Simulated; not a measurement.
**Run report: Sc, single-point calculation**

- system: Sc (P6/mmm, 1 atom in the cell)
- method: DFT, PBE, all-electron PAW with datasets made for the crystal, scalar-relativistic, no spin polarisation

It belongs to a series of runs on one base structure; here: volume scaled by 0.6, crystal datasets. Figures and captions count atoms from 1; the log counts them from 0 in places.

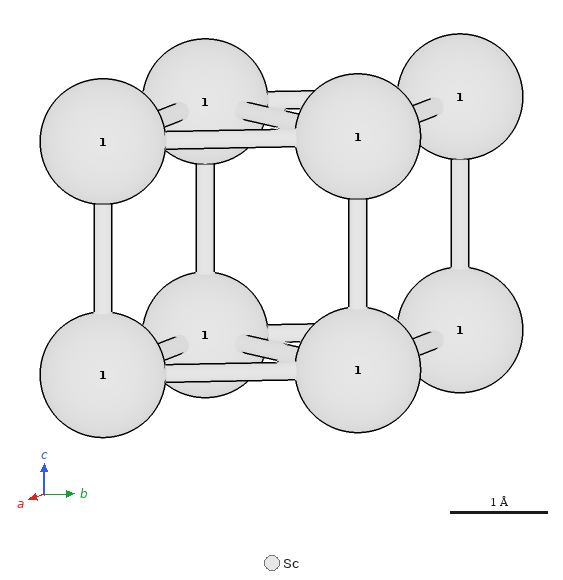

Fig. 1: The input geometry (ball-and-stick view of the cell of the calculation, seen slightly off an axis; atoms are numbered from 1 in the order of the input). An atom can appear more than once, as a periodic image.

## Input
```yaml
crystal:
  lattice:
    - [2.6701114486, -1.0e-10, 0.0]
    - [-1.3350557242, 2.3123843454, 0.0]
    - [0.0, 0.0, 2.4633534173]
  atoms:
    - { symbol: Sc, position: [0.0, 0.0, 0.0] }
kpoints:
  mp_grid: { grid: [15, 15, 14] }
scf:
  occupations: { method: fermi_dirac, width: 0.1 }
hamiltonian:
  xc: pbe
  pseudopotentials: { kind: all_electron, datasets: crystal }
output:
  forces: true
  stress: true
  eigenvalues: true
```

Run on 1 thread of Arm Neoverse V1, 24 GiB of memory available, shared host.

Launch command:
```bash
dft run input.yaml --threads 1 --pin off --max-ram 2048MiB --backend cpu --events-out ev --progress --plain --runs-dir out
```

## The program's output
```
hamiltonian.pseudopotentials.datasets: crystal makes datasets for this crystal and solves the spheres of its atoms anew in each pass: cutoff 300.0 eV, the density's 1200.0 eV; recipe 197687768ab1.33, for an error of 0.50 meV an atom under PBE, 0.5 meV for the cell; an energy difference from a run of another recipe may be off by several times the error for the cell, under r2SCAN by more, where some 0.1 meV an atom stays at smaller errors; Sc in spheres of 1.228 Å, 11 of its electrons in bands
band count auto-derived: 11 (N_el = 11.0; filled up to band 6; 10 by the electrons, moments and atoms)
Engine: dft, aarch64-unknown-linux-gnu
Pseudopotentials: kind: all_electron
Pseudopotential: Sc, paw, valence charge 11, recommended cutoff 300 eV (normal), crystal/all_electron/pbe/scalar/gaussian/Sc, Koelling and Harmon's equation, gaussian nucleus
Functional definition: PBE
  parameter kappa = 0.804
  parameter beta = 0.06672455060314922
  exchange = pbe_x(kappa = kappa, mu = beta*pi^2/3)
  correlation = pbe_c(beta = beta)
Crystal: 1 atoms, lattice volume = 15.210 Å³
Basis set: ecut = 300 eV, 187 PW (Γ), exchange–correlation on 32×32×30 points (8 copies of the dense FFT grid, shifted against one another)
Bands: 11, of which v1, the nominal top of the filled ones, is band 6 counted from 1 (5 counted from 0)
Symmetry: 24 space group operations
Space group: P6/mmm (ITA 191), of the structure as read, at distance tolerance 2.5e-5 Å
k-points: 216 of 3150
Non-local potential: Sc, projectors of the file, l = 0: 2, l = 1: 2, l = 2: 2
PAW form: soft (Blöchl's): semilocal exchange-correlation on the pseudo side does not see the compensation charge
PAW one-centre angular grid: Sc, 590 points (default); XC on its mesh's 1919 points in the sphere
Initial density: superposition of atomic densities (neutral atoms: chi_scale 0, normalization atom)
Initial wavefunctions: pseudopotential atomic-orbital guess
Functional: x = pbe(κ = 0.804, μ = 0.2195149727645171), c = pbe(β = 0.06672455060314922)
iter 1 solved again at ethr=7.32e-4 eV; its pass at ethr=1.00e-1 eV (dr2=8.06e-2 eV) is discarded
SCF iter   1: F=—  HF=-20794.118513 eV  |F-HF|=—  |Δ(HF+E_count)|=         —  Δρ=2.12e-2  dr2=8.00e-2  ethr=7.32e-4  ⟨swp⟩=2.7  Hψ=12996  notcnv=0
preconditioner: auto → none  [metal: Δε(μ)=0.020 eV  Ē_g=24.208 eV  σ=0.100 eV  W_gap=0.05  n_scr=2 (ndim 8)  ℏωp=28.6 eV  f_vac=0.000  D(μ)=1.53/eV (n_scr^D=20)  sad-step TF]
SCF iter   2: F=—  HF=-20794.090931 eV  |F-HF|=—  |Δ(HF+E_count)|=   2.76e-2  Δρ=1.06e-2  dr2=1.83e-2  ethr=7.28e-4  ⟨swp⟩=2.8  Hψ=4986  notcnv=0
iter 3 solved again at ethr=1.57e-6 eV; its pass at ethr=1.67e-4 eV (dr2=1.72e-4 eV) is discarded
SCF iter   3: F=—  HF=-20794.106195 eV  |F-HF|=—  |Δ(HF+E_count)|=   1.53e-2  Δρ=1.32e-3  dr2=1.72e-4  ethr=1.57e-6  ⟨swp⟩=2.4  Hψ=10397  notcnv=0
SCF iter   4: F=—  HF=-20794.106387 eV  |F-HF|=—  |Δ(HF+E_count)|=   1.92e-4  Δρ=7.81e-4  dr2=6.56e-5  ethr=1.56e-6  ⟨swp⟩=3.1  Hψ=4965  notcnv=0
SCF iter   5: F=—  HF=-20794.106416 eV  |F-HF|=—  |Δ(HF+E_count)|=   2.82e-5  Δρ=6.48e-4  dr2=5.97e-5  ethr=5.96e-7  ⟨swp⟩=3.1  Hψ=6518  notcnv=0
SCF iter   6: F=—  HF=-20794.106416 eV  |F-HF|=—  |Δ(HF+E_count)|=   6.59e-8  Δρ=2.82e-4  dr2=9.70e-6  ethr=5.43e-7  ⟨swp⟩=3.1  Hψ=4838  notcnv=0
SCF iter   7: F=—  HF=-20794.106413 eV  |F-HF|=—  |Δ(HF+E_count)|=   2.29e-6  Δρ=1.13e-4  dr2=1.57e-6  ethr=8.82e-8  ⟨swp⟩=2.2  Hψ=3730  notcnv=0
SCF iter   8: F=—  HF=-20794.106413 eV  |F-HF|=—  |Δ(HF+E_count)|=   3.82e-7  Δρ=2.10e-5  dr2=4.96e-8  ethr=1.43e-8  ⟨swp⟩=2.9  Hψ=4028  notcnv=0
SCF iter   9: F=-20794.106413 eV  HF=-20794.106413 eV  |F-HF|=9.46e-11  |Δ(HF+E_count)|=   8.91e-9  Δρ=1.97e-6  dr2=4.00e-10  ethr=4.51e-10  ⟨swp⟩=3.0  Hψ=4274  notcnv=0
SCF 1 converged in 9 iterations: F = -20794.106413 eV  dr2 = 4.00e-10
  Residual-converged pass: ⟨swp⟩=3.6  Hψ=4664  notcnv=0  max |occ|·‖R‖ = 3.7e-6 eV (tolerance 3.7e-6 eV)  dr2=4.11e-10  dr2_onsite=3.29e-10  max |Δocc| = 3.0e-8
  greatest PAW one-centre occupation: 0.993 electrons in one spin orbital (limit 2), on the Sc atom at site 0 (counted from 0), in its partial waves of l = 0
```

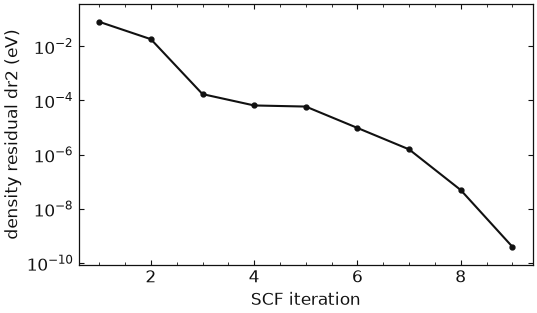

Fig. 2: Convergence of the self-consistent field: density residual dr2 against the SCF iteration. The residual falls at every step.

```
SCF converged after 9 iterations
Free energy (F): -20794.106413 eV
Harris-Foulkes:  -20794.106413 eV  (|F-HF|=9.46e-11)
Internal energy: -20794.056478 eV  (E = F + TS)
E sigma→0 (E₀):  -20794.081445 eV
Entropy (-TS):   -0.049935 eV (-49.935 meV/atom)
Past the cutoff: the bands carry plane waves up to 1.75 times it, of which those up to 1.5 times it add -0.000432 eV an atom, each by itself; the spheres take 0.000147 eV an atom off the energy for waves past 1.75 times it
By the cutoff:   a pressure is off by up to 0.006 GPa (1.2 times the spheres' own share and the shells' term, over an atom's volume, and 0.004 GPa: a bound that held against runs at twice the plane waves)
Past the cutoffs: a stress includes 0.0029 GPa for waves and charges beyond them, in addition to the slope of what the spheres take
In the spheres:  the bands' charges fall short by 1.0e-6 e at most (sound up to 1e-3)
Fermi energy:    16.523556 eV
--- Per-component energies (eV) ---
  E_band       = -82.127152
  E_kinetic    = 178.836775
  E_local      = -501.842655  (includes V_loc(G=0)·N_el)
  E_nonlocal   = 35.393074
  E_hartree    = 251.394198
  E_xc         = -73.059734
  E_vxc        = -95.142066  (∫ρ·V_xc dr)
  E_paw        = -20998.408171  (= ΣΔE_a)
  E_vpaw       = -1521.648019  (= ΣTr[D̂ρ^β])
  E_ewald      = -1005.857939
  E_smearing   = -0.049935  (= −TS)
  E_closure    = 1319.487974  (closes the sum)
  Σ components = -20794.106413   (vs F -20794.106413, Δ=0.00e0)
  The terms above E_closure are by the made datasets' own strengths, without shells solved beside the bands.
--- Forces (eV/Å), atoms counted from 1 ---
  atom   1  Sc     0.00000000     0.00000000     0.00000000
  max |Σ_I F_I| component: 6.16e-33 eV/Å
--- Stress (GPa, compression-positive) ---
       47.848822       0.000000       0.000000
        0.000000      47.848822       0.000000
        0.000000       0.000000      47.830984
  P = ⅓ Tr σ = 47.8429 GPa (478.429 kbar)
--- Band table (eV; the first three rows and the last of 216) ---
  k-point 0: bands = ["-32.2875", "-9.8260", "-9.8260", "-9.7216", "11.2094", "15.5036", "18.6170", "18.6170", "23.1970"]
  k-point 1: bands = ["-32.2665", "-9.8524", "-9.8148", "-9.8148", "11.3751", "15.6809", "18.6587", "18.6587", "23.0092"]
  k-point 2: bands = ["-32.2069", "-10.2097", "-9.7834", "-9.7834", "11.8373", "16.1796", "18.7777", "18.7777", "22.5128"]
  k-point 215: bands = ["-31.4128", "-11.5908", "-10.7907", "-10.7907", "15.0057", "15.0057", "19.1838", "19.1838", "24.0622"]
```

## Results in brief

- outcome: converged
- space group (tolerance 0.01 Å): P6/mmm (191)
- electrons in bands (core shells apart): 11
- free energy: −20794.1064 eV
- Fermi energy: 16.524 eV
- pressure: 47.84 GPa
- largest force (length of the vector): under 0.001 eV/Å
- wall time: 9.7 s
- peak memory: 0.35 GiB

## Remarks

The cell is under a pressure of 48 GPa at this level, so it is not at its equilibrium volume.
